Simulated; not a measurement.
# Molecular dynamics of CH$_{5}$AlO (part 1 of 4)

- system: CH$_{5}$AlO
- method: RKS PBE-D4/def2-SVPD

It belongs to a series of runs on one base structure; here: dynamics from the highest image of the converged band. Figures and captions count atoms from 1; the log counts them from 0 in places.

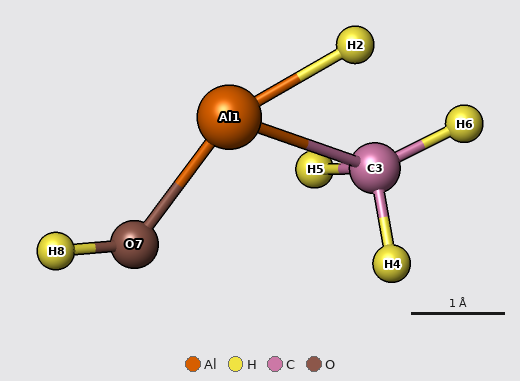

*The structure as given in the input (ball-and-stick view, seen at a tilt; atoms are numbered from 1 in the order of the input). Sticks mark near contacts.*

Bond lengths as drawn: Al–C 2.18 Å, Al–H 1.59 Å, Al–O 1.75 Å, C–H 1.10 to 1.11 Å and H–O 0.97 Å.

Summary:

```csv
quantity,value
outcome,finished
mean temperature over the second half,2542 K
trajectory,"200 steps, 100 fs"
ensemble,nve
temperature in the input,100.0 K
time step,0.5 fs
potential energy (last step),−9750.5923 eV
mean-field energy (last step),−9750.5166 eV
largest force (length of the vector) (last step),4.253 eV/Å
hardware,"2 threads of Arm Neoverse V2, 24 GiB of memory available, shared host"
wall time,3.7 min (CPU time 7.1 min)
peak memory,0.14 GiB
```

Notes:

So short a trajectory is not equilibrated.

The input:
```yaml
crystal:
  periodic: [false, false, false]
  atoms:
    - { symbol: Al, position_ang: [-0.191628, -0.085924, 0.759899] }
    - { symbol: H, position_ang: [1.014749, 0.238532, 1.735486] }
    - { symbol: C, position_ang: [1.91872, 0.036436, 0.20941] }
    - { symbol: H, position_ang: [2.010051, -0.980891, -0.232154] }
    - { symbol: H, position_ang: [1.794607, 0.811068, -0.580765] }
    - { symbol: H, position_ang: [2.819269, 0.263494, 0.806927] }
    - { symbol: O, position_ang: [-0.741298, -0.50327, -0.850074] }
    - { symbol: H, position_ang: [-1.69377, -0.626245, -0.984628] }
basis:
  gaussian: { orbitals: def2-SVPD }
hamiltonian:
  xc: pbe
  dispersion: d4
md:
  timestep: 0.5
  n_steps: 200
  ensemble: nve
  temperature: 100.0
  initial_velocities: maxwell_boltzmann
  seed: 4203
```

Command:
```bash
dft run input.yaml --threads 2 --pin off --max-ram 3072MiB --backend cpu --events-out ev --progress --plain --runs-dir out
```

Log:
```
Engine: dft, aarch64-unknown-linux-gnu
Functional definition: PBE
  parameter kappa = 0.804
  parameter beta = 0.06672455060314922
  exchange = pbe_x(kappa = kappa, mu = beta*pi^2/3)
  correlation = pbe_c(beta = beta)
903 factors; their error is unknown
mean field evaluation 1: about -9730.4746 eV, gradient 8.7e1 eV
mean field evaluation 2: about -9619.6007 eV, gradient 2.0e2 eV
mean field evaluation 4: about -9741.8540 eV, gradient 4.8e1 eV
mean field evaluation 8: about -9749.1005 eV, gradient 2.0e-1 eV
mean field evaluation 16: about -9749.0499 eV, gradient 1.0e-3 eV
mean field -9749.04992240 eV, -358.2709765050 hartree, gradient 6.6e-5 eV, S^2 0.000000; 0 other end points of the search recorded, 0 dependent functions left out
the calculation of the forces begins
reference -9749.04997380 eV, -358.2709783938 hartree; 16, 16 occupied and 91, 91 virtual orbitals, 903 factors
md step     0: t =     0.00 fs  T =   100.0 K  F+E_penalty+E_count = -9749.15678540 eV  E_kin = 0.077556 eV  conserved = -9749.07922940 eV  (29 SCF iters)
these checks for a lower state are left out or cut short: starts, cluster_reference, orbital_swaps, neighbouring_geometries, increment
903 factors; their error is unknown
mean field -9749.04795147 eV, -358.2709040745 hartree, gradient 1.5e-5 eV, S^2 0.000000; 0 other end points of the search recorded, 0 dependent functions left out
the calculation of the forces begins
reference -9749.04800292 eV, -358.2709059653 hartree; 16, 16 occupied and 91, 91 virtual orbitals, 903 factors
md step     1: t =     0.50 fs  T =    97.6 K  F+E_penalty+E_count = -9749.15484655 eV  E_kin = 0.075663 eV  conserved = -9749.07918376 eV  (32 SCF iters)
[... from here on the SCF iterations and repeated set-up lines of each step are left out, up to the last step ...]
md step     2: t =     1.00 fs  T =    91.2 K  F+E_penalty+E_count = -9749.14978906 eV  E_kin = 0.070721 eV  conserved = -9749.07906788 eV  (32 SCF iters)
md step     3: t =     1.50 fs  T =    83.1 K  F+E_penalty+E_count = -9749.14341511 eV  E_kin = 0.064487 eV  conserved = -9749.07892856 eV  (32 SCF iters)
md step     4: t =     2.00 fs  T =    76.2 K  F+E_penalty+E_count = -9749.13789283 eV  E_kin = 0.059072 eV  conserved = -9749.07882067 eV  (32 SCF iters)
md step     5: t =     2.50 fs  T =    72.4 K  F+E_penalty+E_count = -9749.13489978 eV  E_kin = 0.056114 eV  conserved = -9749.07878626 eV  (32 SCF iters)
md step     6: t =     3.00 fs  T =    72.4 K  F+E_penalty+E_count = -9749.13496927 eV  E_kin = 0.056131 eV  conserved = -9749.07883784 eV  (32 SCF iters)
md step     7: t =     3.50 fs  T =    75.2 K  F+E_penalty+E_count = -9749.13729821 eV  E_kin = 0.058346 eV  conserved = -9749.07895263 eV  (32 SCF iters)
md step     8: t =     4.00 fs  T =    78.7 K  F+E_penalty+E_count = -9749.14010566 eV  E_kin = 0.061025 eV  conserved = -9749.07908055 eV  (32 SCF iters)
md step     9: t =     4.50 fs  T =    80.3 K  F+E_penalty+E_count = -9749.14141260 eV  E_kin = 0.062248 eV  conserved = -9749.07916457 eV  (31 SCF iters)
md step    10: t =     5.00 fs  T =    78.3 K  F+E_penalty+E_count = -9749.13992386 eV  E_kin = 0.060758 eV  conserved = -9749.07916615 eV  (32 SCF iters)
md step    11: t =     5.50 fs  T =    72.9 K  F+E_penalty+E_count = -9749.13561826 eV  E_kin = 0.056533 eV  conserved = -9749.07908502 eV  (32 SCF iters)
md step    12: t =     6.00 fs  T =    65.5 K  F+E_penalty+E_count = -9749.12974819 eV  E_kin = 0.050787 eV  conserved = -9749.07896114 eV  (32 SCF iters)
md step    13: t =     6.50 fs  T =    58.5 K  F+E_penalty+E_count = -9749.12422429 eV  E_kin = 0.045370 eV  conserved = -9749.07885402 eV  (32 SCF iters)
md step    14: t =     7.00 fs  T =    54.0 K  F+E_penalty+E_count = -9749.12070667 eV  E_kin = 0.041898 eV  conserved = -9749.07880848 eV  (32 SCF iters)
md step    15: t =     7.50 fs  T =    53.0 K  F+E_penalty+E_count = -9749.11991768 eV  E_kin = 0.041087 eV  conserved = -9749.07883043 eV  (32 SCF iters)
md step    16: t =     8.00 fs  T =    55.0 K  F+E_penalty+E_count = -9749.12153921 eV  E_kin = 0.042649 eV  conserved = -9749.07889021 eV  (32 SCF iters)
md step    17: t =     8.50 fs  T =    58.9 K  F+E_penalty+E_count = -9749.12465101 eV  E_kin = 0.045703 eV  conserved = -9749.07894791 eV  (32 SCF iters)
md step    18: t =     9.00 fs  T =    63.6 K  F+E_penalty+E_count = -9749.12834167 eV  E_kin = 0.049364 eV  conserved = -9749.07897759 eV  (30 SCF iters)
md step    19: t =     9.50 fs  T =    68.5 K  F+E_penalty+E_count = -9749.13212327 eV  E_kin = 0.053148 eV  conserved = -9749.07897493 eV  (32 SCF iters)
md step    20: t =    10.00 fs  T =    73.6 K  F+E_penalty+E_count = -9749.13602082 eV  E_kin = 0.057071 eV  conserved = -9749.07894932 eV  (32 SCF iters)
md step    21: t =    10.50 fs  T =    79.3 K  F+E_penalty+E_count = -9749.14043967 eV  E_kin = 0.061527 eV  conserved = -9749.07891223 eV  (32 SCF iters)
md step    22: t =    11.00 fs  T =    86.5 K  F+E_penalty+E_count = -9749.14598742 eV  E_kin = 0.067118 eV  conserved = -9749.07886987 eV  (32 SCF iters)
md step    23: t =    11.50 fs  T =    96.1 K  F+E_penalty+E_count = -9749.15336640 eV  E_kin = 0.074544 eV  conserved = -9749.07882233 eV  (32 SCF iters)
md step    24: t =    12.00 fs  T =   109.1 K  F+E_penalty+E_count = -9749.16335910 eV  E_kin = 0.084592 eV  conserved = -9749.07876681 eV  (31 SCF iters)
md step    25: t =    12.50 fs  T =   126.6 K  F+E_penalty+E_count = -9749.17687345 eV  E_kin = 0.098175 eV  conserved = -9749.07869817 eV  (32 SCF iters)
md step    26: t =    13.00 fs  T =   150.1 K  F+E_penalty+E_count = -9749.19502755 eV  E_kin = 0.116418 eV  conserved = -9749.07860923 eV  (32 SCF iters)
md step    27: t =    13.50 fs  T =   181.5 K  F+E_penalty+E_count = -9749.21926871 eV  E_kin = 0.140778 eV  conserved = -9749.07849084 eV  (31 SCF iters)
md step    28: t =    14.00 fs  T =   223.3 K  F+E_penalty+E_count = -9749.25151099 eV  E_kin = 0.173173 eV  conserved = -9749.07833779 eV  (31 SCF iters)
md step    29: t =    14.50 fs  T =   278.6 K  F+E_penalty+E_count = -9749.29421334 eV  E_kin = 0.216060 eV  conserved = -9749.07815331 eV  (31 SCF iters)
md step    30: t =    15.00 fs  T =   351.2 K  F+E_penalty+E_count = -9749.35032448 eV  E_kin = 0.272373 eV  conserved = -9749.07795183 eV  (31 SCF iters, 3 dispersion substeps)
md step    31: t =    15.50 fs  T =   445.3 K  F+E_penalty+E_count = -9749.42311090 eV  E_kin = 0.345367 eV  conserved = -9749.07774364 eV  (31 SCF iters, 3 dispersion substeps)
md step    32: t =    16.00 fs  T =   565.4 K  F+E_penalty+E_count = -9749.51600924 eV  E_kin = 0.438470 eV  conserved = -9749.07753939 eV  (31 SCF iters, 3 dispersion substeps)
md step    33: t =    16.50 fs  T =   715.8 K  F+E_penalty+E_count = -9749.63251942 eV  E_kin = 0.555139 eV  conserved = -9749.07738010 eV  (31 SCF iters, 3 dispersion substeps)
md step    34: t =    17.00 fs  T =   900.4 K  F+E_penalty+E_count = -9749.77570123 eV  E_kin = 0.698291 eV  conserved = -9749.07741023 eV  (31 SCF iters, 3 dispersion substeps)
md step    35: t =    17.50 fs  T =  1119.5 K  F+E_penalty+E_count = -9749.94622195 eV  E_kin = 0.868243 eV  conserved = -9749.07797862 eV  (30 SCF iters, 3 dispersion substeps)
md step    36: t =    18.00 fs  T =  1364.0 K  F+E_penalty+E_count = -9750.13757534 eV  E_kin = 1.057873 eV  conserved = -9749.07970243 eV  (30 SCF iters, 3 dispersion substeps)
md step    37: t =    18.50 fs  T =  1604.5 K  F+E_penalty+E_count = -9750.32777165 eV  E_kin = 1.244421 eV  conserved = -9749.08335031 eV  (30 SCF iters, 3 dispersion substeps)
md step    38: t =    19.00 fs  T =  1780.0 K  F+E_penalty+E_count = -9750.46974222 eV  E_kin = 1.380510 eV  conserved = -9749.08923262 eV  (30 SCF iters, 3 dispersion substeps)
md step    39: t =    19.50 fs  T =  1798.3 K  F+E_penalty+E_count = -9750.49034661 eV  E_kin = 1.394723 eV  conserved = -9749.09562393 eV  (29 SCF iters, 3 dispersion substeps)
md step    40: t =    20.00 fs  T =  1579.3 K  F+E_penalty+E_count = -9750.32141302 eV  E_kin = 1.224856 eV  conserved = -9749.09655663 eV  (30 SCF iters, 3 dispersion substeps)
md step    41: t =    20.50 fs  T =  1164.5 K  F+E_penalty+E_count = -9749.98765330 eV  E_kin = 0.903157 eV  conserved = -9749.08449627 eV  (29 SCF iters, 3 dispersion substeps)
md step    42: t =    21.00 fs  T =   811.5 K  F+E_penalty+E_count = -9749.69524924 eV  E_kin = 0.629338 eV  conserved = -9749.06591128 eV  (30 SCF iters, 3 dispersion substeps)
md step    43: t =    21.50 fs  T =   838.4 K  F+E_penalty+E_count = -9749.71485743 eV  E_kin = 0.650228 eV  conserved = -9749.06462985 eV  (30 SCF iters, 3 dispersion substeps)
md step    44: t =    22.00 fs  T =  1266.4 K  F+E_penalty+E_count = -9750.06461103 eV  E_kin = 0.982154 eV  conserved = -9749.08245710 eV  (29 SCF iters, 3 dispersion substeps)
md step    45: t =    22.50 fs  T =  1792.9 K  F+E_penalty+E_count = -9750.48638319 eV  E_kin = 1.390505 eV  conserved = -9749.09587857 eV  (30 SCF iters, 3 dispersion substeps)
md step    46: t =    23.00 fs  T =  2139.6 K  F+E_penalty+E_count = -9750.75577365 eV  E_kin = 1.659371 eV  conserved = -9749.09640249 eV  (31 SCF iters, 3 dispersion substeps)
md step    47: t =    23.50 fs  T =  2238.8 K  F+E_penalty+E_count = -9750.82711509 eV  E_kin = 1.736285 eV  conserved = -9749.09082993 eV  (31 SCF iters, 3 dispersion substeps)
md step    48: t =    24.00 fs  T =  2156.8 K  F+E_penalty+E_count = -9750.75796959 eV  E_kin = 1.672730 eV  conserved = -9749.08523912 eV  (30 SCF iters, 3 dispersion substeps)
md step    49: t =    24.50 fs  T =  1983.7 K  F+E_penalty+E_count = -9750.61997169 eV  E_kin = 1.538462 eV  conserved = -9749.08150945 eV  (31 SCF iters, 3 dispersion substeps)
md step    50: t =    25.00 fs  T =  1785.9 K  F+E_penalty+E_count = -9750.46456390 eV  E_kin = 1.385099 eV  conserved = -9749.07946505 eV  (30 SCF iters, 3 dispersion substeps)
md step    51: t =    25.50 fs  T =  1602.6 K  F+E_penalty+E_count = -9750.32142122 eV  E_kin = 1.242935 eV  conserved = -9749.07848615 eV  (31 SCF iters, 3 dispersion substeps)
md step    52: t =    26.00 fs  T =  1454.0 K  F+E_penalty+E_count = -9750.20574441 eV  E_kin = 1.127657 eV  conserved = -9749.07808722 eV  (31 SCF iters, 3 dispersion substeps)
md step    53: t =    26.50 fs  T =  1348.0 K  F+E_penalty+E_count = -9750.12333698 eV  E_kin = 1.045425 eV  conserved = -9749.07791214 eV  (31 SCF iters, 3 dispersion substeps)
md step    54: t =    27.00 fs  T =  1286.7 K  F+E_penalty+E_count = -9750.07565359 eV  E_kin = 0.997911 eV  conserved = -9749.07774285 eV  (31 SCF iters, 3 dispersion substeps)
md step    55: t =    27.50 fs  T =  1273.5 K  F+E_penalty+E_count = -9750.06522806 eV  E_kin = 0.987642 eV  conserved = -9749.07758562 eV  (31 SCF iters, 3 dispersion substeps)
md step    56: t =    28.00 fs  T =  1311.9 K  F+E_penalty+E_count = -9750.09490919 eV  E_kin = 1.017436 eV  conserved = -9749.07747311 eV  (31 SCF iters, 3 dispersion substeps)
md step    57: t =    28.50 fs  T =  1404.2 K  F+E_penalty+E_count = -9750.16652208 eV  E_kin = 1.089069 eV  conserved = -9749.07745277 eV  (31 SCF iters, 3 dispersion substeps)
md step    58: t =    29.00 fs  T =  1550.7 K  F+E_penalty+E_count = -9750.28026665 eV  E_kin = 1.202686 eV  conserved = -9749.07758033 eV  (30 SCF iters, 3 dispersion substeps)
md step    59: t =    29.50 fs  T =  1749.6 K  F+E_penalty+E_count = -9750.43488353 eV  E_kin = 1.356927 eV  conserved = -9749.07795648 eV  (31 SCF iters, 3 dispersion substeps)
md step    60: t =    30.00 fs  T =  1995.0 K  F+E_penalty+E_count = -9750.62609773 eV  E_kin = 1.547217 eV  conserved = -9749.07888068 eV  (31 SCF iters, 3 dispersion substeps)
md step    61: t =    30.50 fs  T =  2268.6 K  F+E_penalty+E_count = -9750.84016009 eV  E_kin = 1.759427 eV  conserved = -9749.08073322 eV  (30 SCF iters, 3 dispersion substeps)
md step    62: t =    31.00 fs  T =  2534.2 K  F+E_penalty+E_count = -9751.04942263 eV  E_kin = 1.965405 eV  conserved = -9749.08401791 eV  (30 SCF iters, 3 dispersion substeps)
md step    63: t =    31.50 fs  T =  2731.3 K  F+E_penalty+E_count = -9751.20741203 eV  E_kin = 2.118271 eV  conserved = -9749.08914126 eV  (30 SCF iters, 3 dispersion substeps)
md step    64: t =    32.00 fs  T =  2773.4 K  F+E_penalty+E_count = -9751.24618137 eV  E_kin = 2.150909 eV  conserved = -9749.09527276 eV  (31 SCF iters, 3 dispersion substeps)
md step    65: t =    32.50 fs  T =  2574.7 K  F+E_penalty+E_count = -9751.09485409 eV  E_kin = 1.996817 eV  conserved = -9749.09803668 eV  (30 SCF iters, 3 dispersion substeps)
md step    66: t =    33.00 fs  T =  2139.2 K  F+E_penalty+E_count = -9750.74862493 eV  E_kin = 1.659075 eV  conserved = -9749.08955017 eV  (30 SCF iters, 3 dispersion substeps)
md step    67: t =    33.50 fs  T =  1676.2 K  F+E_penalty+E_count = -9750.37031368 eV  E_kin = 1.299988 eV  conserved = -9749.07032612 eV  (31 SCF iters, 3 dispersion substeps)
md step    68: t =    34.00 fs  T =  1532.9 K  F+E_penalty+E_count = -9750.25091226 eV  E_kin = 1.188880 eV  conserved = -9749.06203276 eV  (30 SCF iters, 3 dispersion substeps)
md step    69: t =    34.50 fs  T =  1843.2 K  F+E_penalty+E_count = -9750.50666572 eV  E_kin = 1.429498 eV  conserved = -9749.07716743 eV  (30 SCF iters, 3 dispersion substeps)
md step    70: t =    35.00 fs  T =  2355.4 K  F+E_penalty+E_count = -9750.92135095 eV  E_kin = 1.826773 eV  conserved = -9749.09457834 eV  (29 SCF iters, 3 dispersion substeps)
md step    71: t =    35.50 fs  T =  2735.4 K  F+E_penalty+E_count = -9751.21998091 eV  E_kin = 2.121470 eV  conserved = -9749.09851064 eV  (30 SCF iters, 3 dispersion substeps)
md step    72: t =    36.00 fs  T =  2851.8 K  F+E_penalty+E_count = -9751.30522077 eV  E_kin = 2.211754 eV  conserved = -9749.09346637 eV  (30 SCF iters, 3 dispersion substeps)
md step    73: t =    36.50 fs  T =  2752.6 K  F+E_penalty+E_count = -9751.22182301 eV  E_kin = 2.134785 eV  conserved = -9749.08703794 eV  (30 SCF iters, 3 dispersion substeps)
md step    74: t =    37.00 fs  T =  2537.9 K  F+E_penalty+E_count = -9751.05070455 eV  E_kin = 1.968301 eV  conserved = -9749.08240380 eV  (30 SCF iters, 3 dispersion substeps)
md step    75: t =    37.50 fs  T =  2289.8 K  F+E_penalty+E_count = -9750.85571403 eV  E_kin = 1.775897 eV  conserved = -9749.07981659 eV  (30 SCF iters, 3 dispersion substeps)
md step    76: t =    38.00 fs  T =  2058.0 K  F+E_penalty+E_count = -9750.67478399 eV  E_kin = 1.596126 eV  conserved = -9749.07865770 eV  (30 SCF iters, 3 dispersion substeps)
md step    77: t =    38.50 fs  T =  1865.9 K  F+E_penalty+E_count = -9750.52541571 eV  E_kin = 1.447140 eV  conserved = -9749.07827594 eV  (30 SCF iters, 3 dispersion substeps)
md step    78: t =    39.00 fs  T =  1719.0 K  F+E_penalty+E_count = -9750.41125517 eV  E_kin = 1.333190 eV  conserved = -9749.07806491 eV  (30 SCF iters, 3 dispersion substeps)
md step    79: t =    39.50 fs  T =  1619.7 K  F+E_penalty+E_count = -9750.33395719 eV  E_kin = 1.256153 eV  conserved = -9749.07780397 eV  (31 SCF iters, 3 dispersion substeps)
md step    80: t =    40.00 fs  T =  1573.5 K  F+E_penalty+E_count = -9750.29785211 eV  E_kin = 1.220357 eV  conserved = -9749.07749527 eV  (32 SCF iters, 3 dispersion substeps)
md step    81: t =    40.50 fs  T =  1587.1 K  F+E_penalty+E_count = -9750.30806036 eV  E_kin = 1.230867 eV  conserved = -9749.07719334 eV  (31 SCF iters, 3 dispersion substeps)
md step    82: t =    41.00 fs  T =  1666.0 K  F+E_penalty+E_count = -9750.36910371 eV  E_kin = 1.292096 eV  conserved = -9749.07700777 eV  (31 SCF iters, 3 dispersion substeps)
md step    83: t =    41.50 fs  T =  1813.4 K  F+E_penalty+E_count = -9750.48344338 eV  E_kin = 1.406372 eV  conserved = -9749.07707164 eV  (31 SCF iters, 3 dispersion substeps)
md step    84: t =    42.00 fs  T =  2027.8 K  F+E_penalty+E_count = -9750.65023272 eV  E_kin = 1.572665 eV  conserved = -9749.07756727 eV  (30 SCF iters, 3 dispersion substeps)
md step    85: t =    42.50 fs  T =  2300.4 K  F+E_penalty+E_count = -9750.86290428 eV  E_kin = 1.784131 eV  conserved = -9749.07877366 eV  (30 SCF iters, 3 dispersion substeps)
md step    86: t =    43.00 fs  T =  2608.7 K  F+E_penalty+E_count = -9751.10432160 eV  E_kin = 2.023239 eV  conserved = -9749.08108213 eV  (30 SCF iters, 3 dispersion substeps)
md step    87: t =    43.50 fs  T =  2907.9 K  F+E_penalty+E_count = -9751.34015726 eV  E_kin = 2.255281 eV  conserved = -9749.08487618 eV  (30 SCF iters, 3 dispersion substeps)
md step    88: t =    44.00 fs  T =  3127.5 K  F+E_penalty+E_count = -9751.51571452 eV  E_kin = 2.425534 eV  conserved = -9749.09018052 eV  (29 SCF iters, 3 dispersion substeps)
md step    89: t =    44.50 fs  T =  3177.1 K  F+E_penalty+E_count = -9751.55961060 eV  E_kin = 2.464047 eV  conserved = -9749.09556323 eV  (30 SCF iters, 3 dispersion substeps)
md step    90: t =    45.00 fs  T =  2982.6 K  F+E_penalty+E_count = -9751.40963466 eV  E_kin = 2.313184 eV  conserved = -9749.09645084 eV  (30 SCF iters, 3 dispersion substeps)
md step    91: t =    45.50 fs  T =  2571.0 K  F+E_penalty+E_count = -9751.08083994 eV  E_kin = 1.993960 eV  conserved = -9749.08688003 eV  (30 SCF iters, 3 dispersion substeps)
md step    92: t =    46.00 fs  T =  2149.8 K  F+E_penalty+E_count = -9750.73784434 eV  E_kin = 1.667294 eV  conserved = -9749.07055054 eV  (29 SCF iters, 3 dispersion substeps)
md step    93: t =    46.50 fs  T =  2006.3 K  F+E_penalty+E_count = -9750.62166225 eV  E_kin = 1.556017 eV  conserved = -9749.06564547 eV  (29 SCF iters, 3 dispersion substeps)
md step    94: t =    47.00 fs  T =  2224.0 K  F+E_penalty+E_count = -9750.80278788 eV  E_kin = 1.724869 eV  conserved = -9749.07791840 eV  (29 SCF iters, 3 dispersion substeps)
md step    95: t =    47.50 fs  T =  2599.7 K  F+E_penalty+E_count = -9751.10667831 eV  E_kin = 2.016210 eV  conserved = -9749.09046847 eV  (29 SCF iters, 3 dispersion substeps)
md step    96: t =    48.00 fs  T =  2888.5 K  F+E_penalty+E_count = -9751.33340816 eV  E_kin = 2.240175 eV  conserved = -9749.09323277 eV  (30 SCF iters, 3 dispersion substeps)
md step    97: t =    48.50 fs  T =  2994.7 K  F+E_penalty+E_count = -9751.41253547 eV  E_kin = 2.322576 eV  conserved = -9749.08995901 eV  (30 SCF iters, 3 dispersion substeps)
md step    98: t =    49.00 fs  T =  2944.7 K  F+E_penalty+E_count = -9751.36969039 eV  E_kin = 2.283816 eV  conserved = -9749.08587420 eV  (29 SCF iters, 3 dispersion substeps)
md step    99: t =    49.50 fs  T =  2799.1 K  F+E_penalty+E_count = -9751.25381428 eV  E_kin = 2.170899 eV  conserved = -9749.08291484 eV  (30 SCF iters, 3 dispersion substeps)
md step   100: t =    50.00 fs  T =  2608.9 K  F+E_penalty+E_count = -9751.10436465 eV  E_kin = 2.023323 eV  conserved = -9749.08104184 eV  (30 SCF iters, 3 dispersion substeps)
```
